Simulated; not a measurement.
Geometry relaxation, with input and output: C2H8ClGe

C2H8ClGe, multiplicity 2, computed with UKS PBE/def2-SVP.

The input holds or restrains some coordinates. It belongs to a series of runs on one base structure; here: pulled along the bonds that form and break, towards end A. Figures and captions count atoms from 1; the log counts them from 0 in places.

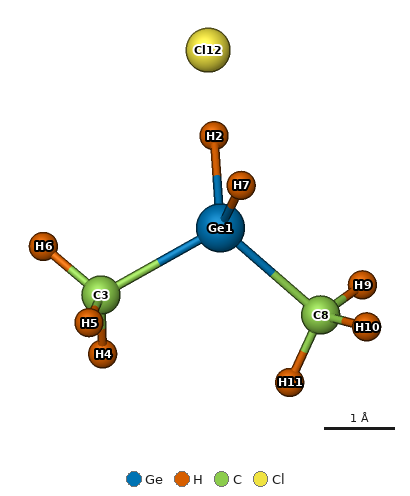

Figure 1. The input geometry (ball-and-stick view, seen at a tilt; atoms are numbered from 1 in the order of the input). Sticks mark near contacts. Bond lengths as drawn: C–Ge 1.96 Å, C–H 1.11 Å and Ge–H 1.55 to 1.80 Å.

**Input**
```yaml
crystal:
  periodic: [false, false, false]
  atoms:
    - { symbol: Ge, position_ang: [0.0, 0.0, 0.0] }
    - { symbol: H, position_ang: [0.0, 0.0, 1.8] }
    - { symbol: C, position_ang: [1.8483, 0.0, -0.6527] }
    - { symbol: H, position_ang: [2.196, -1.0463, -0.7809] }
    - { symbol: H, position_ang: [1.8968, 0.5276, -1.6281] }
    - { symbol: H, position_ang: [2.5002, 0.5187, 0.0808] }
    - { symbol: H, position_ang: [-0.73, 1.2648, -0.5162] }
    - { symbol: C, position_ang: [-0.9232, -1.5994, -0.6527] }
    - { symbol: H, position_ang: [-1.4228, -2.1111, 0.1962] }
    - { symbol: H, position_ang: [-1.6833, -1.3066, -1.4068] }
    - { symbol: H, position_ang: [-0.1873, -2.288, -1.1178] }
    - { symbol: Cl, position_ang: [0.0, 0.0, 3.47] }
magnetization:
  spin_polarized: true
  initial_magnetization: 1
basis:
  gaussian: { orbitals: def2-SVP }
hamiltonian:
  xc: pbe
relax:
  f_tol: 0.15
  max_steps: 25
  restrain:
    - { distance: [1, 11], at: 2.57, k: 30.0 }
    - { distance: [0, 1], at: 1.55, k: 30.0 }
```

Launched with:
```bash
dft run input.yaml --threads 4 --pin off --max-ram 5120MiB --backend cpu --events-out ev --progress --plain --runs-dir out
```

**What the program printed**
```
The last accepted step is kept in [file] (removed where the run ends without a failure and the disk answers)
Engine: dft, aarch64-unknown-linux-gnu
Functional definition: PBE
  parameter kappa = 0.804
  parameter beta = 0.06672455060314922
  exchange = pbe_x(kappa = kappa, mu = beta*pi^2/3)
  correlation = pbe_c(beta = beta)
1326 factors; their error is unknown
mean field evaluation 1: about -71202.2145 eV, gradient 5.2e1 eV
mean field evaluation 2: about -71173.6642 eV, gradient 7.8e1 eV
mean field evaluation 4: about -71214.4348 eV, gradient 7.3e0 eV
mean field evaluation 8: about -71214.7181 eV, gradient 1.2e-1 eV
mean field evaluation 16: about -71214.6521 eV, gradient 2.6e-4 eV
mean field -71214.65207424 eV, -2617.0901927034 hartree, gradient 1.5e-5 eV, S^2 0.751611; 2 other end points of the search recorded, 0 dependent functions left out
the calculation of the forces begins
reference -71214.65211332 eV, -2617.0901941395 hartree; 35, 34 occupied and 83, 84 virtual orbitals, 1326 factors
relax step   1: F+E_penalty+E_count = -71214.65207424 eV  Δ(F+E_penalty+E_count) = +0.000e0 eV  max|allowed force component| = 1.098e0 eV/Å  E_restraint = 13.08750000 eV  max|allowed force component, restraints' pulls added| = 3.390e1 eV/Å  Δτ_max = 0.0000 Å  (56 SCF iters, accepted)
  distance H 1 - Cl 11 = 1.6700 Å
  distance Ge 0 - H 1 = 1.8000 Å
these checks for a lower state are left out or cut short: starts, cluster_reference, orbital_swaps, neighbouring_geometries, increment
1326 factors; their error is unknown
mean field evaluation 32: about -71214.3998 eV, gradient 3.9e-5 eV
mean field -71214.39976543 eV, -2617.0809205257 hartree, gradient 1.7e-5 eV, S^2 0.751373; 0 other end points of the search recorded, 0 dependent functions left out
[... from here on the field's lines of each further geometry are left out, up to the last ...]
relax step   2: F+E_penalty+E_count = -71214.39976543 eV  Δ(F+E_penalty+E_count) = +2.523e-1 eV  max|allowed force component| = 7.488e-1 eV/Å  E_restraint = 4.17193161 eV  max|allowed force component, restraints' pulls added| = 1.652e1 eV/Å  Δτ_max = 0.1950 Å  (39 SCF iters, accepted)
relax step   3: F+E_penalty+E_count = -71214.15724268 eV  Δ(F+E_penalty+E_count) = +2.425e-1 eV  max|allowed force component| = 1.735e0 eV/Å  E_restraint = 0.55375588 eV  max|allowed force component, restraints' pulls added| = 5.115e0 eV/Å  Δτ_max = 0.1949 Å  (41 SCF iters, accepted)
relax step   4: F+E_penalty+E_count = -71214.13705712 eV  Δ(F+E_penalty+E_count) = +2.019e-2 eV  max|allowed force component| = 7.712e-1 eV/Å  E_restraint = 0.00477505 eV  max|allowed force component, restraints' pulls added| = 1.775e-1 eV/Å  Δτ_max = 0.1927 Å  (45 SCF iters, accepted)
relax step   5: F+E_penalty+E_count = -71214.14520725 eV  Δ(F+E_penalty+E_count) = -8.150e-3 eV  max|allowed force component| = 7.244e-1 eV/Å  E_restraint = 0.00395630 eV  max|allowed force component, restraints' pulls added| = 1.459e-1 eV/Å  Δτ_max = 0.1023 Å  (45 SCF iters, accepted)
relax step   6: F+E_penalty+E_count = -71214.13778191 eV  Δ(F+E_penalty+E_count) = +7.425e-3 eV  max|allowed force component| = 6.836e-1 eV/Å  E_restraint = 0.00340993 eV  max|allowed force component, restraints' pulls added| = 5.677e-1 eV/Å  Δτ_max = 0.1980 Å  (47 SCF iters, rejected (line search))
relax step   7: F+E_penalty+E_count = -71214.15565936 eV  Δ(F+E_penalty+E_count) = -1.045e-2 eV  max|allowed force component| = 7.111e-1 eV/Å  E_restraint = 0.00475054 eV  max|allowed force component, restraints' pulls added| = 7.196e-2 eV/Å  Δτ_max = 0.0961 Å  (45 SCF iters, accepted)
relax step   8: F+E_penalty+E_count = -71214.16364637 eV  Δ(F+E_penalty+E_count) = -7.987e-3 eV  max|allowed force component| = 7.089e-1 eV/Å  E_restraint = 0.00468973 eV  max|allowed force component, restraints' pulls added| = 1.217e-1 eV/Å  Δτ_max = 0.0975 Å  (44 SCF iters, accepted)
relax step   9: F+E_penalty+E_count = -71214.16722047 eV  Δ(F+E_penalty+E_count) = -3.574e-3 eV  max|allowed force component| = 7.123e-1 eV/Å  E_restraint = 0.00469828 eV  max|allowed force component, restraints' pulls added| = 3.239e-1 eV/Å  Δτ_max = 0.1488 Å  (43 SCF iters, accepted)
relax step  10: F+E_penalty+E_count = -71214.18005793 eV  Δ(F+E_penalty+E_count) = -1.284e-2 eV  max|allowed force component| = 6.999e-1 eV/Å  E_restraint = 0.00463516 eV  max|allowed force component, restraints' pulls added| = 1.745e-1 eV/Å  Δτ_max = 0.0819 Å  (43 SCF iters, accepted)
the calculation of the forces begins
reference -71214.19127540 eV, -2617.0732586584 hartree; 35, 34 occupied and 83, 84 virtual orbitals, 1326 factors
relax step  11: F+E_penalty+E_count = -71214.19123542 eV  Δ(F+E_penalty+E_count) = -1.118e-2 eV  max|allowed force component| = 7.307e-1 eV/Å  E_restraint = 0.00470247 eV  max|allowed force component, restraints' pulls added| = 2.838e-2 eV/Å  Δτ_max = 0.1331 Å  (46 SCF iters, accepted)
  distance H 1 - Cl 11 = 2.5546 Å
  distance Ge 0 - H 1 = 1.5588 Å
1326 factors; their error is unknown
mean field evaluation 160: about -71214.1912 eV, gradient 1.0e-2 eV
mean field evaluation 192: about -71212.1512 eV, gradient 4.5e0 eV
```

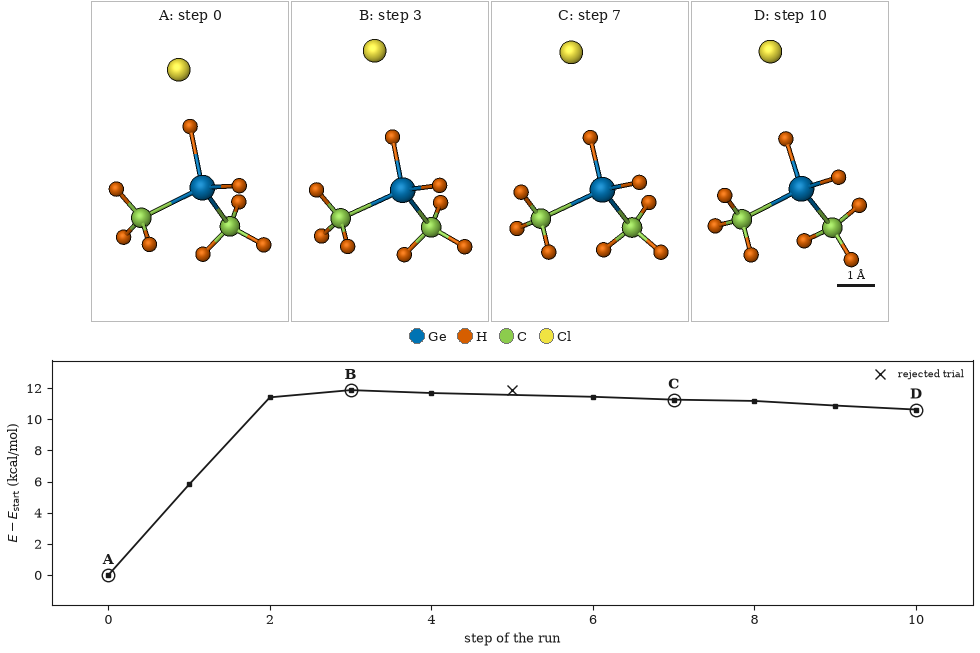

Figure 2. Frames of the restrained relaxation (ball-and-stick view, seen at an oblique angle) above the curves, on which the letters mark them (the first geometry is step 0 here and step 1 in the log).

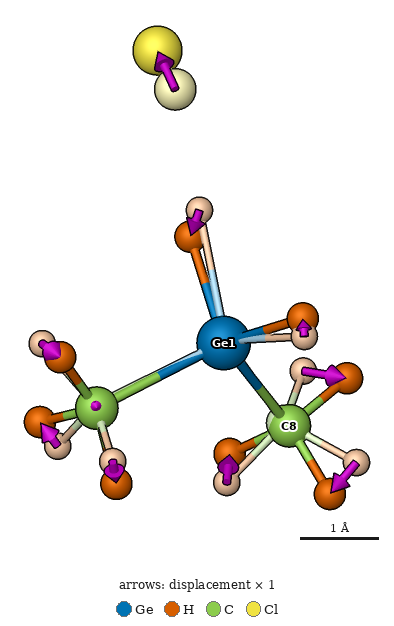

Figure 3. Start (faint) and end (solid) with the displacements as pink arrows, at true length (ball-and-stick view, seen at an oblique angle). The two geometries are laid on each other by the best rigid fit. H9 moves most after the best rigid fit: 0.65 Å. Largest moves by element: H 0.65 Å, Cl 0.64 Å, C 0.10 Å, Ge 0.05 Å. Among the contacts that change: Ge1–H2 1.800 → 1.559 Å, Ge1–C3 1.960 → 1.966 Å, Ge1–H7 1.549 → 1.554 Å. Among the angles that change: C3–Ge1–C8 109.5° → 112.9°, H2–Ge1–C3 109.4° → 107.0°, H2–Ge1–H7 109.5° → 107.0°. The energy rises by 10.6 kcal/mol in 10 geometry steps. Largest force component: 1.1 eV/Å at the start, 0.73 eV/Å at the end. The line search rejected the trial step at point 5 (counted from 0) and went back. (Atoms are counted from 1 in the order of the input.)

```
mean field -71214.19123542 eV, -2617.0732571893 hartree, gradient 4.4e-6 eV, S^2 0.751253; 9 other end points of the search recorded, 0 dependent functions left out
the calculation of the forces begins
reference -71214.19127540 eV, -2617.0732586584 hartree; 35, 34 occupied and 83, 84 virtual orbitals, 1326 factors
Total energy: -71214.19127540 eV, -2617.0732586584 hartree
Atom 0 at     0.022583    -0.036142    -0.016436 Å, force    -0.019045     0.024007    -0.261510 eV/Å
Atom 1 at     0.139309    -0.203128     1.528977 Å, force     0.014881    -0.027070     0.730737 eV/Å
Atom 2 at     1.854127     0.068040    -0.722643 Å, force     0.001755    -0.014581    -0.028336 eV/Å
Atom 3 at     2.405243    -0.864703    -0.492643 Å, force     0.000221     0.005678    -0.006629 eV/Å
Atom 4 at     1.827621     0.205217    -1.822508 Å, force     0.002691    -0.000343     0.001912 eV/Å
Atom 5 at     2.396011     0.921198    -0.271825 Å, force     0.000761     0.010224     0.001913 eV/Å
Atom 6 at    -0.752757     1.285918    -0.273862 Å, force    -0.006133     0.006928     0.011690 eV/Å
Atom 7 at    -0.976699    -1.584360    -0.703312 Å, force     0.014115    -0.003749    -0.013698 eV/Å
Atom 8 at    -1.885532    -1.759302    -0.096392 Å, force    -0.013723     0.009205    -0.004627 eV/Å
Atom 9 at    -1.282116    -1.400391    -1.752826 Å, force     0.009730    -0.007766    -0.003100 eV/Å
Atom 10 at    -0.345837    -2.493855    -0.667794 Å, force    -0.008414    -0.003323     0.004349 eV/Å
Atom 11 at     0.092747    -0.178791     4.083064 Å, force     0.003162     0.000790    -0.432701 eV/Å
Dipole moment:     0.061564    -0.105973    -0.632357 e Å
```

**Trajectory as extended XYZ (Å, eV, eV/Å), 11 frames, from step=1 to step=11**
```
12
Properties=species:S:1:pos:R:3:forces:R:3 step=1 energy=-71214.65207
Ge    0.0000    0.0000    0.0000    0.0701  -0.0339  -0.0724
H     0.0000    0.0000    1.8000   -0.0179   0.0417   0.6027
C     1.8483    0.0000   -0.6527    0.2335   0.0269   0.2659
H     2.1960   -1.0463   -0.7809    0.0236   0.1126   0.0477
H     1.8968    0.5276   -1.6281   -0.0096  -0.0060   0.0677
H     2.5002    0.5187    0.0808    0.0785  -0.0429  -0.1788
H    -0.7300    1.2648   -0.5162   -0.1090   0.2198   0.2088
C    -0.9232   -1.5994   -0.6527   -0.1865  -0.1974   0.1567
H    -1.4228   -2.1111    0.1962   -0.0343  -0.0712  -0.1813
H    -1.6833   -1.3066   -1.4068    0.0210  -0.0542   0.0935
H    -0.1873   -2.2880   -1.1178   -0.0752   0.0222   0.0870
Cl    0.0000    0.0000    3.4700    0.0057  -0.0175  -1.0976
12
Properties=species:S:1:pos:R:3:forces:R:3 step=2 energy=-71214.39976
Ge    0.0007   -0.0004    0.0044    0.0378  -0.0028  -0.5794
H    -0.0003    0.0007    1.6050   -0.0151   0.0390   0.7488
C     1.8502    0.0004   -0.6499    0.1083   0.0467   0.1544
H     2.1967   -1.0451   -0.7800    0.0407   0.0833   0.0431
H     1.8966    0.5273   -1.6265    0.0029  -0.0336   0.0907
H     2.5027    0.5188    0.0792    0.1134  -0.0082  -0.1153
H    -0.7313    1.2676   -0.5123   -0.0526   0.1235   0.2201
C    -0.9248   -1.6009   -0.6508   -0.1208  -0.0888   0.0997
H    -1.4242   -2.1131    0.1946   -0.0597  -0.0925  -0.1183
H    -1.6833   -1.3074   -1.4054    0.0204  -0.0677   0.0760
H    -0.1884   -2.2879   -1.1164   -0.0773   0.0091   0.0701
Cl    0.0001   -0.0003    3.6501    0.0021  -0.0080  -0.6899
12
Properties=species:S:1:pos:R:3:forces:R:3 step=3 energy=-71214.15724
Ge    0.0003    0.0011   -0.0450    0.0300  -0.0187  -0.9789
H    -0.0008    0.0023    1.4623   -0.0165   0.0399   1.7345
C     1.8560    0.0016   -0.6510    0.0730   0.0466  -0.0909
H     2.1991   -1.0438   -0.7792    0.0718   0.0488   0.0174
H     1.8991    0.5268   -1.6263    0.1299  -0.0315   0.0130
H     2.5064    0.5197    0.0773    0.0831   0.0251  -0.0511
H    -0.7346    1.2743   -0.5100   -0.0976   0.2014   0.0066
C    -0.9290   -1.6056   -0.6527   -0.0850  -0.0565  -0.1063
H    -1.4264   -2.1157    0.1928   -0.0497  -0.0512  -0.0465
H    -1.6849   -1.3107   -1.4057   -0.0499  -0.1419  -0.0075
H    -0.1906   -2.2896   -1.1157   -0.0895  -0.0584   0.0143
Cl    0.0002   -0.0006    3.8449    0.0006  -0.0035  -0.5046
12
Properties=species:S:1:pos:R:3:forces:R:3 step=4 energy=-71214.13706
Ge    0.0041   -0.0047   -0.0714   -0.0379   0.0841  -0.3477
H    -0.0036    0.0115    1.4841    0.0067  -0.0121   0.7712
C     1.8738    0.0192   -0.6739    0.0727  -0.0531  -0.0529
H     2.2511   -1.0207   -0.7495    0.0267   0.0458   0.0223
H     1.9491    0.4982   -1.6717   -0.0148  -0.0264   0.0343
H     2.5128    0.5785    0.0356    0.0042   0.0222  -0.0088
H    -0.7336    1.2895   -0.5166   -0.0115   0.0229   0.0314
C    -0.9541   -1.6118   -0.6806    0.0020  -0.0625  -0.0489
H    -1.4665   -2.1042    0.1666   -0.0318  -0.0176   0.0137
H    -1.7098   -1.3523   -1.4469    0.0021   0.0133   0.0024
H    -0.2332   -2.3288   -1.1210   -0.0183  -0.0164   0.0190
Cl    0.0046   -0.0148    4.0371   -0.0001  -0.0003  -0.4360
12
Properties=species:S:1:pos:R:3:forces:R:3 step=5 energy=-71214.14521
Ge    0.0047   -0.0036   -0.0761    0.0047   0.0007  -0.2519
H     0.0038   -0.0005    1.4835    0.0114  -0.0193   0.7244
C     1.8799    0.0243   -0.6735    0.1206  -0.0108  -0.0411
H     2.3019   -1.0048   -0.6630   -0.0532   0.1459   0.0144
H     1.9371    0.4249   -1.7092    0.0079  -0.0596   0.1008
H     2.4967    0.6683   -0.0106   -0.0838  -0.0609  -0.0932
H    -0.7356    1.2985   -0.4978    0.0088  -0.0044   0.0087
C    -0.9640   -1.6095   -0.6849   -0.0158  -0.0361  -0.0373
H    -1.5193   -2.0754    0.1527    0.0063   0.0294  -0.0188
H    -1.6885   -1.3421   -1.4795    0.0192  -0.0120   0.0056
H    -0.2491   -2.3544   -1.0891   -0.0232   0.0208   0.0259
Cl    0.0270   -0.0661    4.0395   -0.0030   0.0063  -0.4375
12
Properties=species:S:1:pos:R:3:forces:R:3 step=6 energy=-71214.13778 accepted=F
Ge    0.0064   -0.0039   -0.0703    0.0222  -0.0416  -0.2337
H     0.0222   -0.0287    1.4918    0.0178  -0.0304   0.6836
C     1.8809    0.0375   -0.6772    0.4595   0.0452  -0.0843
H     2.3717   -0.9624   -0.5007   -0.2504   0.5677  -0.1119
H     1.9114    0.2778   -1.7775    0.0387  -0.1424   0.5362
H     2.4553    0.8307   -0.1161   -0.3160  -0.4657  -0.3559
H    -0.7316    1.3082   -0.4662    0.0034  -0.0156   0.0070
C    -0.9785   -1.5987   -0.6941   -0.1058  -0.1237  -0.0147
H    -1.6314   -1.9980    0.1175    0.1504   0.1101  -0.2033
H    -1.6219   -1.3315   -1.5637    0.1368  -0.0770   0.1449
H    -0.2651   -2.3982   -1.0003   -0.1482   0.1541   0.0667
Cl    0.0754   -0.1729    4.0485   -0.0085   0.0193  -0.4346
12
Properties=species:S:1:pos:R:3:forces:R:3 step=7 energy=-71214.15566
Ge    0.0060   -0.0052   -0.0703    0.0133  -0.0141  -0.2622
H     0.0192   -0.0227    1.4902    0.0173  -0.0300   0.7111
C     1.8782    0.0323   -0.6792    0.0470   0.0193  -0.0121
H     2.3313   -0.9770   -0.5933   -0.0300   0.0644   0.0061
H     1.9230    0.3564   -1.7402    0.0009  -0.0346   0.0517
H     2.4739    0.7417   -0.0683   -0.0538  -0.0391  -0.0557
H    -0.7355    1.3035   -0.4685    0.0028  -0.0081   0.0051
C    -0.9701   -1.6043   -0.6903   -0.0362  -0.0409  -0.0109
H    -1.5910   -2.0233    0.1285    0.0379   0.0473  -0.0720
H    -1.6371   -1.3427   -1.5378    0.0568  -0.0254   0.0422
H    -0.2539   -2.3841   -1.0230   -0.0512   0.0501   0.0336
Cl    0.0509   -0.1148    4.0440   -0.0049   0.0112  -0.4371
12
Properties=species:S:1:pos:R:3:forces:R:3 step=8 energy=-71214.16365
Ge    0.0087   -0.0069   -0.0601   -0.0083  -0.0154  -0.2856
H     0.0417   -0.0505    1.4993    0.0178  -0.0315   0.7089
C     1.8736    0.0397   -0.6873    0.0781   0.0268  -0.0196
H     2.3515   -0.9520   -0.5386   -0.0392   0.1070  -0.0131
H     1.9032    0.2965   -1.7688    0.0036  -0.0410   0.1050
H     2.4525    0.8034   -0.1250   -0.0639  -0.0831  -0.0809
H    -0.7401    1.3034   -0.4384    0.0031  -0.0025   0.0157
C    -0.9724   -1.5968   -0.6936   -0.0600  -0.0745  -0.0098
H    -1.6628   -1.9662    0.0956    0.0781   0.0562  -0.1217
H    -1.5710   -1.3450   -1.5962    0.0904  -0.0412   0.0966
H    -0.2582   -2.4097   -0.9478   -0.0947   0.0848   0.0394
Cl    0.0681   -0.1561    4.0527   -0.0049   0.0144  -0.4347
12
Properties=species:S:1:pos:R:3:forces:R:3 step=9 energy=-71214.16722
Ge    0.0128   -0.0134   -0.0471   -0.0141   0.0231  -0.2515
H     0.0722   -0.0877    1.5105    0.0266  -0.0548   0.7123
C     1.8672    0.0518   -0.7018    0.1643   0.0358  -0.0547
H     2.3818   -0.9119   -0.4839   -0.0802   0.1895  -0.0539
H     1.8744    0.2262   -1.8035    0.0137  -0.0471   0.2112
H     2.4278    0.8783   -0.2061   -0.1252  -0.1837  -0.1201
H    -0.7419    1.3082   -0.3736   -0.0044  -0.0234  -0.0106
C    -0.9755   -1.5911   -0.6963   -0.1854  -0.2213  -0.0695
H    -1.7711   -1.8827    0.0367    0.2832   0.1090  -0.2968
H    -1.4623   -1.3592   -1.6783    0.1808  -0.1113   0.3239
H    -0.2749   -2.4539   -0.8284   -0.2558   0.2668   0.0441
Cl    0.0843   -0.2051    4.0636   -0.0035   0.0174  -0.4344
12
Properties=species:S:1:pos:R:3:forces:R:3 step=10 energy=-71214.18006
Ge    0.0150   -0.0120   -0.0319   -0.0302  -0.0192  -0.3417
H     0.0862   -0.1074    1.5234    0.0203  -0.0329   0.6999
C     1.8611    0.0565   -0.7086    0.0927   0.0348  -0.0115
H     2.3923   -0.8895   -0.4715   -0.0462   0.0890  -0.0244
H     1.8564    0.1990   -1.8112   -0.0058  -0.0206   0.1003
H     2.4136    0.9014   -0.2448   -0.0554  -0.0914  -0.0569
H    -0.7507    1.2994   -0.3702    0.0072   0.0020   0.0364
C    -0.9733   -1.5827   -0.6945   -0.1014  -0.1421  -0.0170
H    -1.8157   -1.8315   -0.0090    0.1572   0.0546  -0.1511
H    -1.3918   -1.3732   -1.7060    0.0976  -0.0401   0.1745
H    -0.2960   -2.4643   -0.7595   -0.1322   0.1455   0.0203
Cl    0.0976   -0.2361    4.0756   -0.0038   0.0202  -0.4288
12
Properties=species:S:1:pos:R:3:forces:R:3 step=11 energy=-71214.19124
Ge    0.0226   -0.0361   -0.0164   -0.0190   0.0240  -0.2615
H     0.1393   -0.2031    1.5290    0.0149  -0.0271   0.7307
C     1.8541    0.0680   -0.7226    0.0018  -0.0146  -0.0283
H     2.4052   -0.8647   -0.4926    0.0002   0.0057  -0.0066
H     1.8276    0.2052   -1.8225    0.0027  -0.0003   0.0019
H     2.3960    0.9212   -0.2718    0.0008   0.0102   0.0019
H    -0.7528    1.2859   -0.2739   -0.0061   0.0069   0.0117
C    -0.9767   -1.5844   -0.7033    0.0141  -0.0037  -0.0137
H    -1.8855   -1.7593   -0.0964   -0.0137   0.0092  -0.0046
H    -1.2821   -1.4004   -1.7528    0.0097  -0.0078  -0.0031
H    -0.3458   -2.4939   -0.6678   -0.0084  -0.0033   0.0043
Cl    0.0927   -0.1788    4.0831    0.0032   0.0008  -0.4327
```

**Key numbers**

| quantity | value |
| --- | --- |
| outcome | converged under the restraints of the input |
| total energy | −71214.1913 eV |
| mean-field energy | −71214.1913 eV |
| ⟨S²⟩ | 0.751 |
| largest force (length of the vector) at the end, held atoms and coordinates included | 0.731 eV/Å |
| hardware | 4 threads of Arm Neoverse V1, 24 GiB of memory available, shared host |
| wall time | 30 s (CPU time 1.9 min) |
| peak memory | 0.23 GiB |
